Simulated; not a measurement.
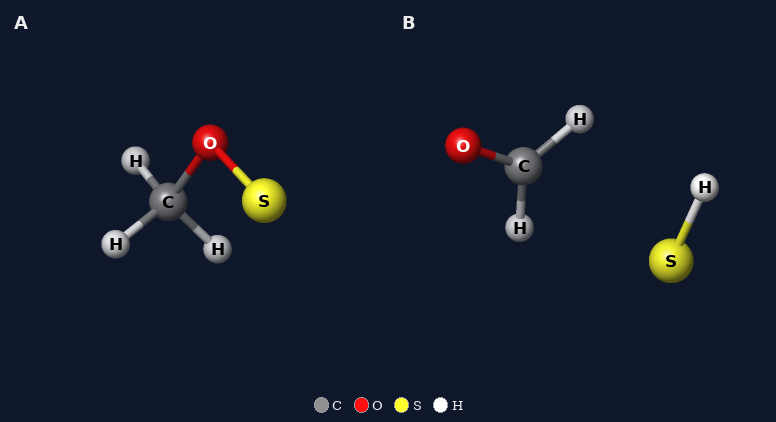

2 stationary structures of one formula. The species has charge −1 and is a spin singlet. Geometries: PBE0-D4/def2-TZVPD. Electronic energies: RHF-CCSD(T) (frozen core)/def2-TZVPPD, without zero-point energy. No frequency run is at hand to confirm each as a minimum.

> Which is lowest in energy, and by how much?

B is lowest (C1); A lies 67.5 kJ/mol above it (Cs).

Of two timed runs behind this (CCSD(T)/def2-TZVPPD; inputs of 6 atoms), the shorter took 15 s of wall time and the longer 34 s, on 2 threads of Arm Neoverse V1. The hosts were shared with other jobs. The program was a development build.
